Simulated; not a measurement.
# Liquid nickel from first principles

48 atoms of nickel, liquid at about 1770 K and 7.81 g/cm³, followed by molecular dynamics with forces from PBE. The left panel shows the mean square of the distance that atoms have moved after a given time, the right one g(r), the number of pairs at each distance against that of a uniform spread, up to 4.2 Å.

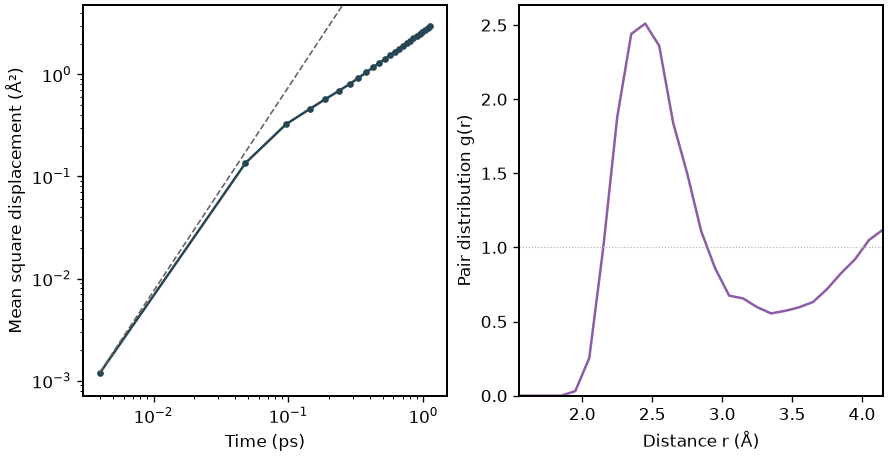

Ni reaches 3.0 Å² after 1.1 ps. The slope of the second half, divided by six, gives a diffusion coefficient of about 4 × 10⁻⁵ cm²/s; a run this short in a cell this small gives such values only roughly. The dashed line is free flight at this temperature for Ni, 3 k_B T t²/m: its atoms start on it and fall behind as soon as neighbours get in the way. The first peak of g(r), at about 2.5 Å, is the distance to the nearest neighbours.

Unless a measurement is named, the values are calculated.

Cost of the run (dynamics of 750 steps, PBE, Ni, 48 atoms, k-mesh 1×1×1, cutoff 300 eV): 37 min of wall time on 8 threads of Arm Neoverse V2, shared host.
